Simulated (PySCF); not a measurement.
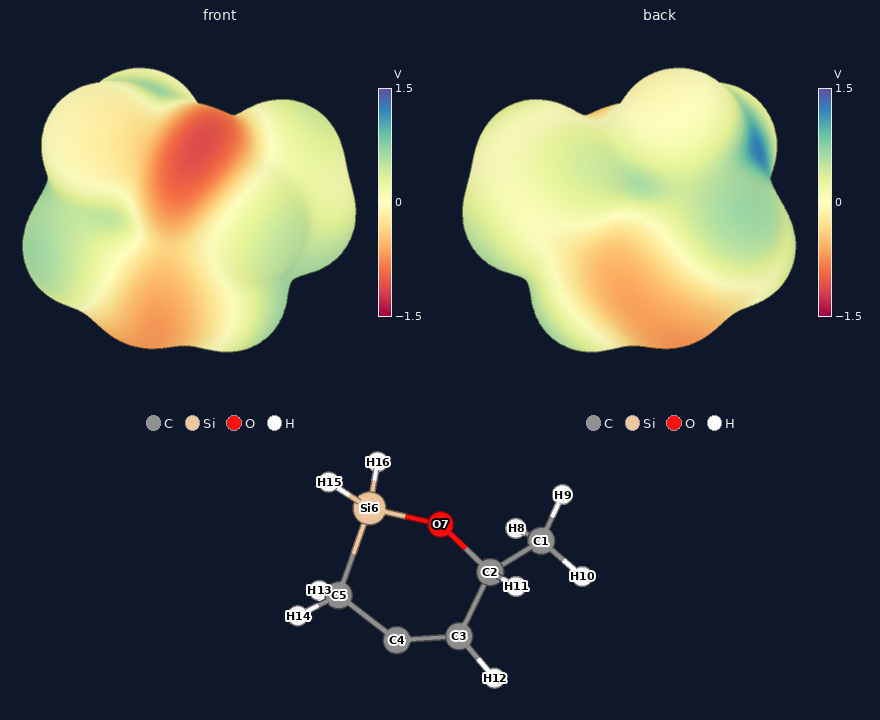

*C5H9OSi (doublet). The electrostatic potential painted on the density surface at 0.001 e/bohr³, seen from the front and from behind; red is negative and blue positive. The bare structure is drawn below in the same view.*

Geometry: GFN2-xTB.

Level of theory: PySCF 2.14.0, density-fitted response routines, UKS B3LYP, pcH-1 on C H O Si, non-relativistic, mean-field spin-orbit, GIAO.

```xyz
16

C    -1.9831    0.2712    0.5738
C    -1.0554   -0.2385   -0.5273
C    -0.2563   -1.4423   -0.0168
C     1.0133   -1.4045    0.2425
C     2.0652   -0.4188    0.1552
Si    1.2217    1.2328   -0.4162
O    -0.2254    0.7901   -0.9855
H    -1.3927    0.5554    1.4422
H    -2.5318    1.1420    0.2212
H    -2.6885   -0.5040    0.8609
H    -1.6500   -0.5592   -1.3945
H    -0.8591   -2.3282    0.1227
H     2.5613   -0.2972    1.1190
H     2.8213   -0.7392   -0.5636
H     1.8294    1.8311   -1.5933
H     1.1225    2.1183    0.7483
```

**Which sites attract a positive test charge, and which a negative one?**

A positive charge is drawn to the negative regions and a negative charge to the positive ones. The most negative region (about −1.1 V) lies over O7, the most positive (about +1.2 V) over Si6. O7 is a likely acceptor of a hydrogen bond.

Cost: the PySCF run behind this (16 atoms in its input) needed 78 s (wall time) on one thread of Arm Neoverse V2, with a peak memory of 1.1 GiB. The host was shared with other jobs.
